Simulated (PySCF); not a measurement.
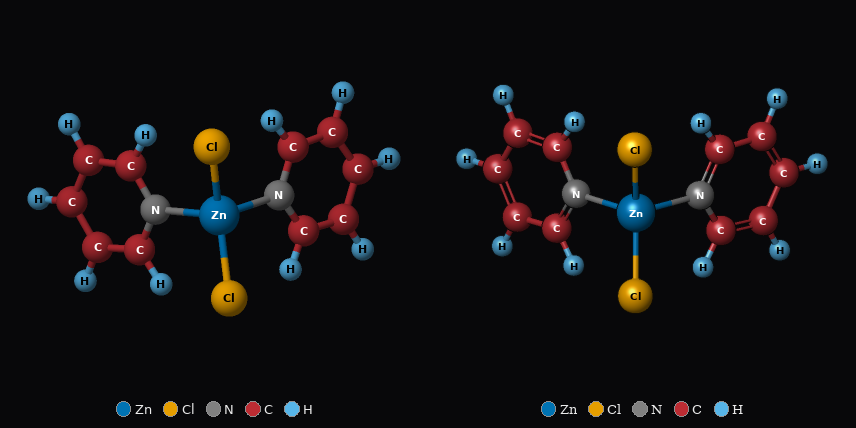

The picture comes from a calculation with PySCF.

Two views of one molecule.

**Give the formula.**

C₁₀H₁₀Cl₂N₂Zn, 25 atoms: 10 carbon, 10 hydrogen, 2 chlorine, 2 nitrogen and 1 zinc.

**What is its SMILES?**

[Cl][Zn]([Cl])(<-[n]1ccccc1)<-[n]1ccccc1

**What is the point group of this geometry?**

Cs.

**How many bonds of each kind are drawn?**

10 C–H, 8 C–C, 4 C–N, 2 Cl–Zn, 2 N–Zn.

Run time: the PBE0-D3(BJ)/def2-SVP geometry optimisation behind this (25 atoms in its input) took 6.6 min on 2 threads of Intel Xeon 6975P-C, with a peak memory of 2.7 GiB. The host was shared with other jobs, which can slow a run.
